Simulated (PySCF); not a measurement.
# C₄H₈: excited-state calculation

System: C₄H₈ (cyclobutane), SMILES C1CCC1.
Method: TDDFT PBE0/def2-SVPD, vertical, gas phase, core orbitals frozen in the response (PySCF 2.14.0).

The geometry comes from this level: GFN2-xTB.

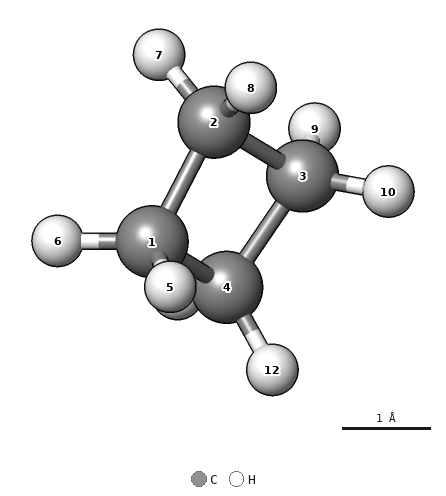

*The structure as given in the input (ball-and-stick view, seen at a tilt; atoms are numbered from 1 in the order of the input).*

Input
```
{"job": {"kind": "uv", "xc": "PBE0", "basis": "def2-SVPD", "nstates": 6, "ntriplets": 2}, "charge": 0, "multiplicity": 1}
C      0.303123     0.841256    -0.616144
C      1.040252    -0.239197     0.190361
C     -0.309909    -0.755424     0.711528
C     -1.032795     0.153734    -0.294204
H      0.389472     1.832847    -0.176304
H      0.561524     0.902433    -1.671553
H      1.557738    -0.960784    -0.438626
H      1.731711     0.123831     0.948161
H     -0.485931    -1.822950     0.595507
H     -0.500500    -0.480980     1.747134
H     -1.445337    -0.391096    -1.140975
H     -1.808151     0.795644     0.119090
```

The first line tells a small driver script what to run in PySCF; the rest is the geometry in Å.

Run as:
```bash
OMP_NUM_THREADS=1 python <driver script> task.json out
```

What the program printed
```
coarse grid: 9304 points
cycle   1  E = -156.8566956614  dE =  3.241e-01  |g| = 3.199e-01  |ddm| = 4.606e+00
cycle   2  E = -156.8457075896  dE =  1.099e-02  |g| = 3.928e-01  |ddm| = 1.042e+00
cycle   3  E = -156.8864833837  dE = -4.078e-02  |g| = 2.489e-02  |ddm| = 5.552e-01
cycle   4  E = -156.8866172148  dE = -1.338e-04  |g| = 4.267e-03  |ddm| = 1.211e-01
cycle   5  E = -156.8866217642  dE = -4.549e-06  |g| = 1.817e-04  |ddm| = 1.806e-02
final grid: 87808 points
cycle   6  E = -156.9120807225  dE = -2.615e-05  |g| = 7.523e-03  |ddm| = 1.283e-01
cycle   7  E = -156.9120724197  dE =  8.303e-06  |g| = 9.485e-03  |ddm| = 2.624e-02
cycle   8  E = -156.9120957062  dE = -2.329e-05  |g| = 2.676e-04  |ddm| = 1.458e-02
cycle   9  E = -156.9120957228  dE = -1.666e-08  |g| = 2.656e-05  |ddm| = 1.399e-03
cycle  10  E = -156.9120957230  dE = -2.063e-10  |g| = 5.146e-06  |ddm| = 1.497e-04
```

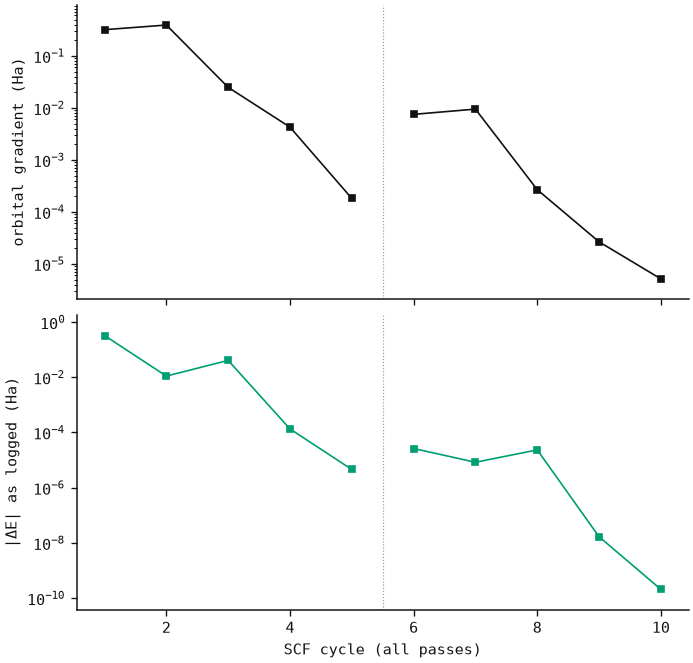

*Convergence of the self-consistent field: orbital gradient and size of the energy change against the SCF cycle. The dotted line marks the change from a coarse to the final integration grid.*

The first 5 cycles use a coarse grid, the final grid takes over at cycle 6, and the field converges after 10 cycles in all.

```
converged SCF energy = -156.9120957230

Static polarisability (au): isotropic 46.165, principal 42.001 48.245 48.248

Singlet excitations
state   eV       nm        f      main configurations
  1   8.1457    152.2   0.03308   H->L 0.99
  2   8.1469    152.2   0.03311   H-1->L 0.99
  3   8.2533    150.2   0.00000   H-2->L 0.99
  4   8.7299    142.0   0.00000   H->L+2 0.36, H-1->L+1 0.35, H->L+1 0.14
  5   8.7566    141.6   0.00017   H-1->L+2 0.48, H->L+1 0.48
  6   8.7780    141.2   0.00000   H-1->L+1 0.48, H->L+2 0.47

Triplet excitations (Tamm-Dancoff, eV): 7.9406 7.9416
```

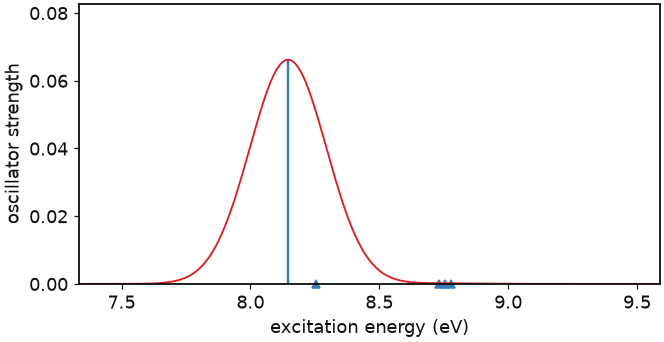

*Computed excitations as sticks (degenerate states added up, dark ones marked on the axis), with a Gaussian envelope of 0.35 eV full width at half maximum, scaled to the tallest.*

Of the 6 states the lowest lies at 8.15 eV (f = 0.033); the strongest line is at 8.15 eV, or 152 nm (f = 0.066, summed over 2 states that lie within 0.004 eV).

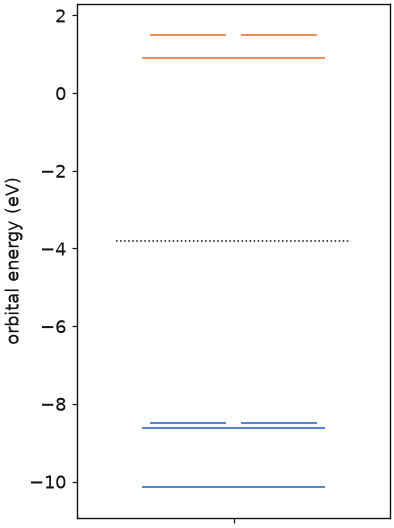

*Orbital energies near the frontier; the dotted line parts filled from empty levels, and levels within 0.02 eV of each other stand side by side.*

Highest filled −8.50 eV, lowest empty 0.90 eV, 9.40 eV apart.

Results in brief

```tsv
quantity	value
outcome	converged
total energy	−156.912096 hartree
HOMO	−8.50 eV
LUMO	0.90 eV
dipole moment	0.00 D
mean polarisability	46.16 a.u.
lowest singlet excitation	8.15 eV
hardware	1 CPU thread, shared host
wall time	6.6 s
peak memory	0.58 GiB
```

Hardware: one thread of Arm Neoverse V2. The machine was shared with other jobs.
